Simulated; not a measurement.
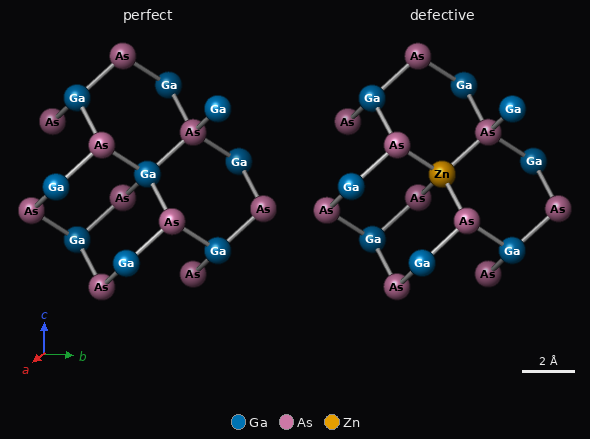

Left: perfect GaAs. Right: the same region with one point defect, after relaxing the atoms in a supercell of 64 sites. Style: ball-and-stick. Shown: the atoms within 5.4 Å of one point, in a slice 5.0 Å thick across the line of sight, slightly off an axis.

The calculation used DFT, HSE06, PAW, plane waves. (plane-wave cutoff 420 eV; k-point mesh 1 × 1 × 1; mesh shifted by (0.25, 0.25, 0.25); collinear spin) Fermi-Dirac smearing of 0.01 eV. The axes drawn are those of the host's conventional cell.

Q: Which defect is it?

A: A gallium atom is replaced by zinc.

The charge state of the cell is 0.

Q: What does the relaxation do around it?

A: In the host the Ga atom has 4 As at 2.45 Å; the Zn atom ends with 4 As at 2.43 to 2.47 Å. Of the host's atoms, a gallium atom moves furthest from its site, by 0.03 Å.

Run time: the HSE06 relaxation behind this (64 atoms in its input) needed 2.1 min of wall time on one NVIDIA GB200 GPU, with 8 threads of Arm Neoverse V2. The machine was shared, and the program was a development build.
